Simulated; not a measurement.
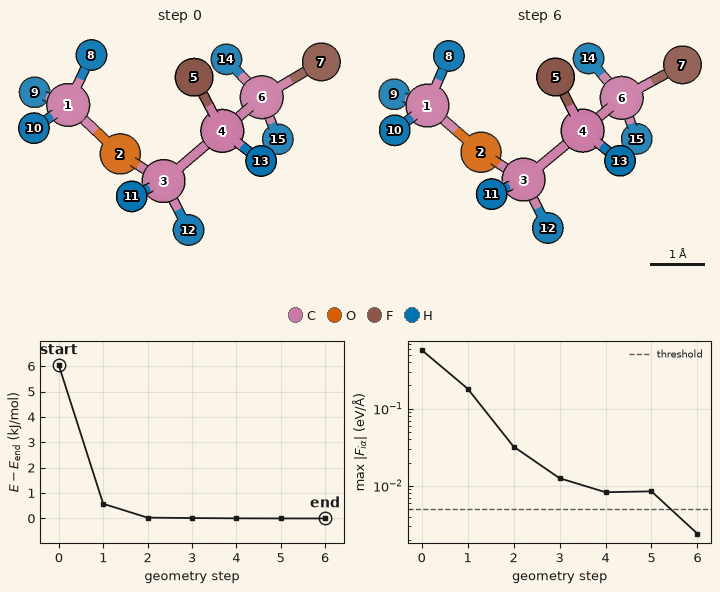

First and last geometry of a relaxation of C4H8F2O, with the history of the run. A ball-and-stick model, seen at a tilt.

The start comes from PBE-D4/def2-SVP.

All numbers below come from RKS PBE0-D4/def2-TZVP. Set-up: force threshold 0.005 eV/Å; at most 150 steps.

### Did the run converge, and what did it change?

It converged. The energy falls by 6.03 kJ/mol in 6 geometry steps. Largest force component: 0.58 eV/Å at the start, 0.0024 eV/Å at the end. The atom that moves furthest after the best rigid fit is F7 (0.060 Å). By element the largest moves are F 0.060 Å, H 0.053 Å, O 0.035 Å, C 0.028 Å. Among the contacts that change: C1–H10 1.117 → 1.098 Å, C1–H8 1.113 → 1.094 Å, C4–C6 1.518 → 1.504 Å, C3–C4 1.528 → 1.515 Å.

```
step  E − E(0), kJ/mol  largest force component, eV/Å
   0              0.00                         0.5779
   1             -5.46                         0.1823
   2             -6.00                         0.0323
   3             -6.02                         0.0126
   4             -6.03                         0.0083
   5             -6.03                         0.0085
   6             -6.03                         0.0024
```

The PBE0-D4/def2-TZVP relaxation behind this (15 atoms in its input) took 94 s of wall time on 4 threads of AMD EPYC 7571. Command: `dft run in.yaml --threads 4 --pin off --events-out ev --progress --plain --max-ram 11315MiB`. The host was shared, so the time is rough. The program was a development build.
